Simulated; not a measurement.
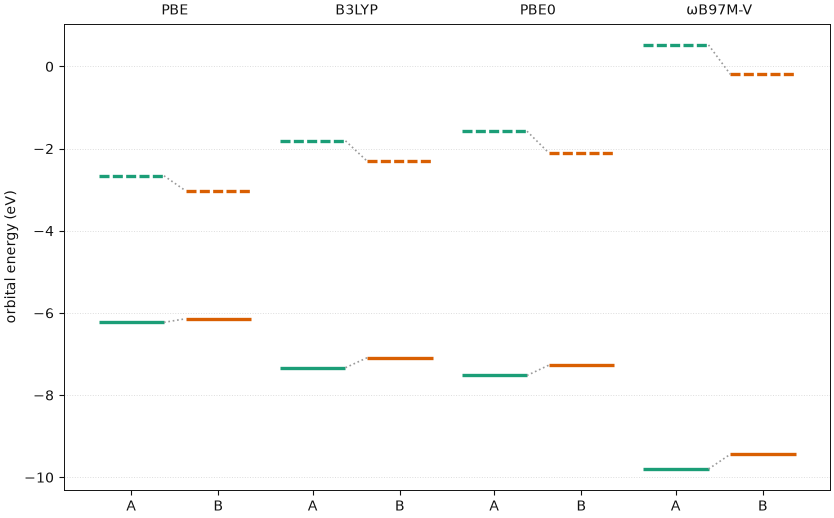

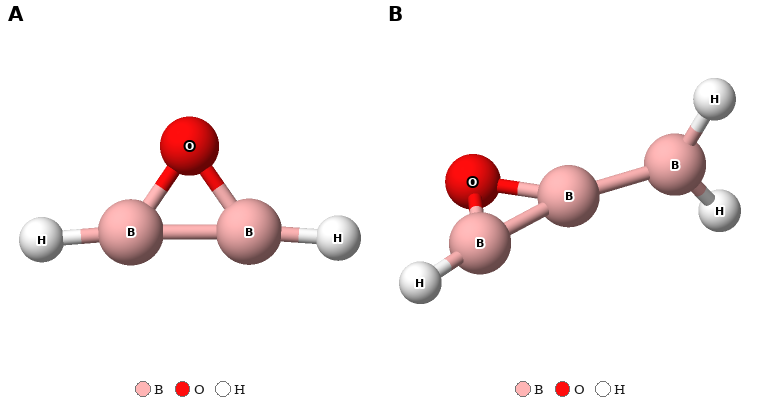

One change: A, B₂H₂O (SMILES B1BO1), becomes B, B₃H₃O (SMILES BB1BO1). H on B is replaced by BH₂. HOMO (solid) and LUMO (dashed) computed in def2-TZVPP at PBE0-D4/def2-TZVP geometries, both minima by their frequencies, gas phase. Empty levels above zero depend strongly on the basis.

Question: What does the change do to HOMO and LUMO?

Answer: PBE: the HOMO rises by 0.09 eV, the LUMO falls by 0.37 eV, and the separation goes from 3.57 to 3.11 eV. B3LYP: the HOMO rises by 0.24 eV, the LUMO falls by 0.50 eV, and the separation goes from 5.52 to 4.78 eV. PBE0: the HOMO rises by 0.25 eV, the LUMO falls by 0.53 eV, and the separation goes from 5.95 to 5.17 eV. ωB97M-V: the HOMO rises by 0.36 eV, the LUMO falls by 0.71 eV, and the separation goes from 10.32 to 9.25 eV.

Question: Do the functionals agree on the effect?

Answer: They agree on the direction for both levels; the HOMO shift lies between 0.09 and 0.36 eV and the LUMO shift between −0.71 and −0.37 eV, while the separations themselves differ by up to 6.8 eV between functionals.
